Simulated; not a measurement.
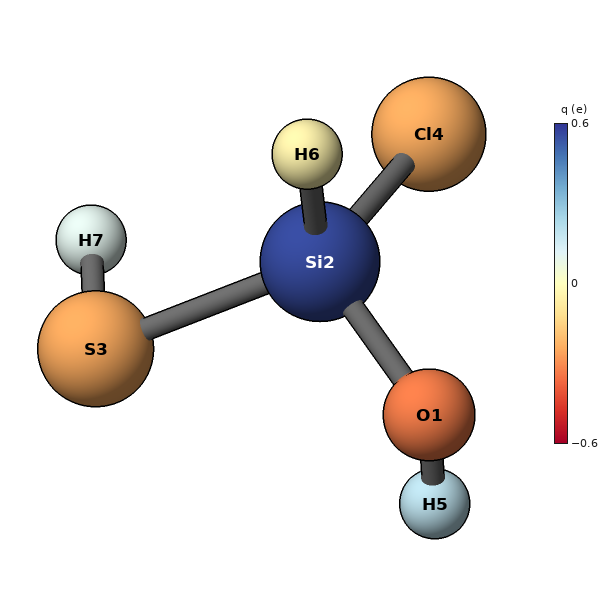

Atoms are coloured by their Mulliken charges. The computed structure is the end point of a PBE-D4/def2-SVP optimisation. No frequency run is at hand to confirm it as a minimum. Method: RKS PBE-D4/def2-SVP.

### Which atom carries the highest charge (most positive or least negative)?

Si2 (0.56 e).

### And the lowest?

O1 (−0.33 e).

List the Mulliken charges.

```json
{"atom": "O1", "value (e)": "−0.33"}
{"atom": "Si2", "value (e)": "0.56"}
{"atom": "S3", "value (e)": "−0.24"}
{"atom": "Cl4", "value (e)": "−0.24"}
{"atom": "H5", "value (e)": "0.19"}
{"atom": "H6", "value (e)": "−0.05"}
{"atom": "H7", "value (e)": "0.10"}
```

Mulliken values depend strongly on the basis set and can even reverse the polarity of a bond.

Cost: the run behind this (7 atoms in its input) took 16 s (wall time) on 2 threads of Arm Neoverse V1. The host was shared with other jobs. The program was a development build.
